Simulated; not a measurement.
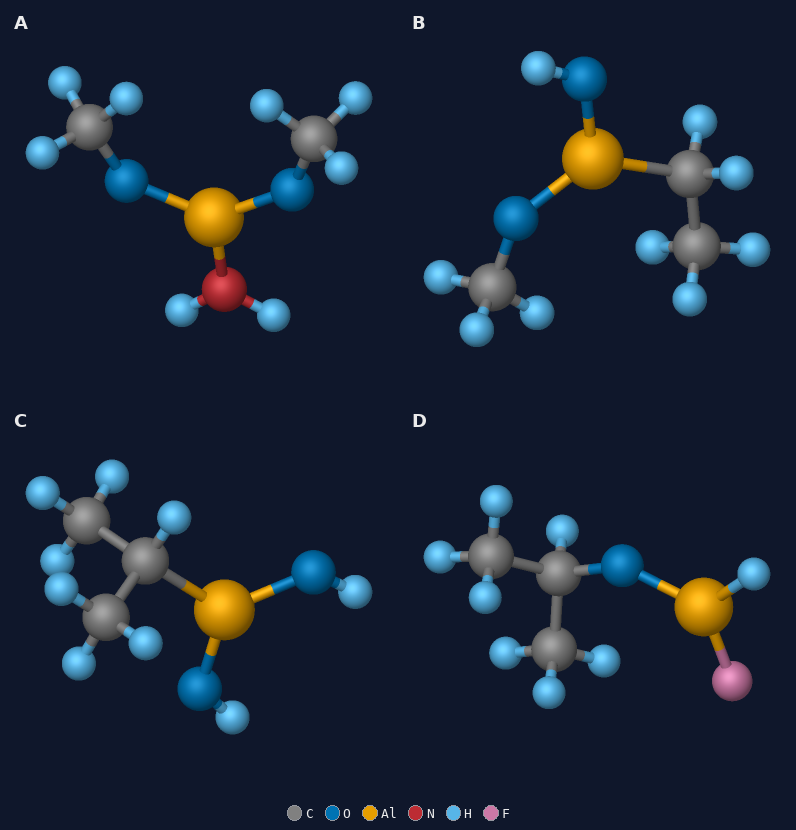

The picture comes from a calculation with the program.

Which panel belongs to which SMILES?
(1) C[O][Al]([NH2])[O]C
(2) C[CH](C)[Al]([OH])[OH]
(3) C[CH2][Al]([OH])[O]C
(4) CC(C)[O][AlH][F]

Answer. A is (1), B is (3), C is (2), D is (4).

Timing: 4 timed runs behind this took 24 to 46 s of wall time each, on 2 to 4 threads of various AMD EPYC, Arm Neoverse and Intel Xeon processors, plus one NVIDIA H100 GPU for one of the runs. Shared hosts and GPUs; development build.
